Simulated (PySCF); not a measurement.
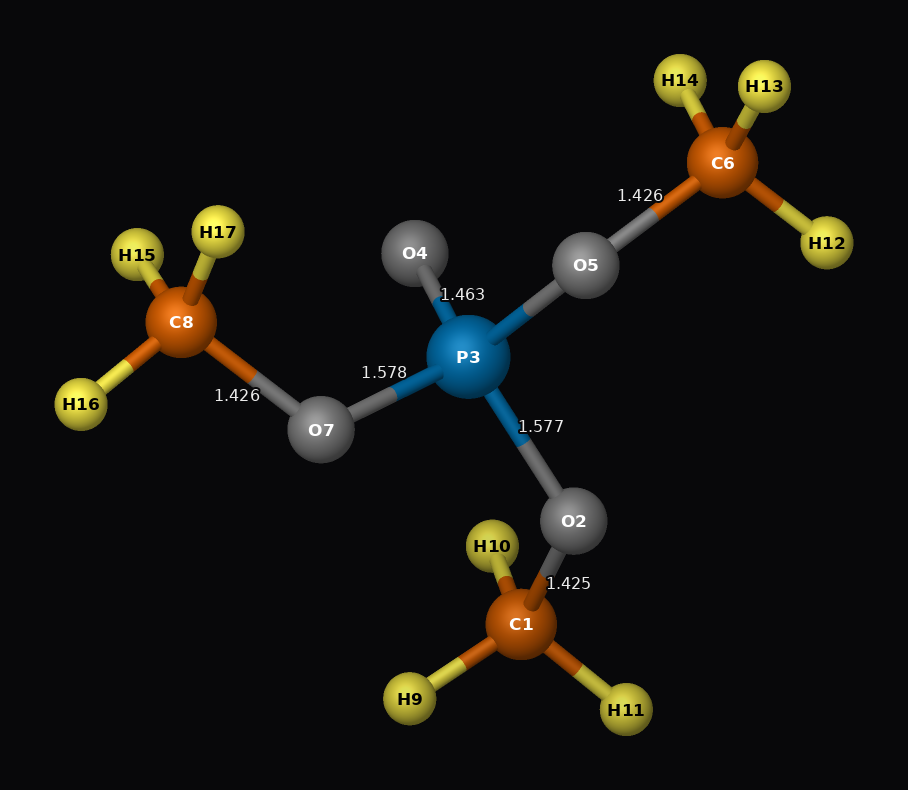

The numbers beside the sticks are distances in Å. Sticks don't show bond order. The geometry was computed by an optimisation with PBE0-D3(BJ)/def2-TZVP. No frequency run is at hand to confirm it as a minimum.

Assign a bond order to each marked bond.

C1–O2 single; O2–P3 single; P3–O4 double; P3–O7 single; O5–C6 single; O7–C8 single.

Give the structure as SMILES.

COP(=O)(OC)OC

Cost: the PBE0-D3(BJ)/def2-TZVP geometry optimisation behind this took 10 min of wall time on 2 threads of Intel Xeon at 2.7 GHz. Shared host.
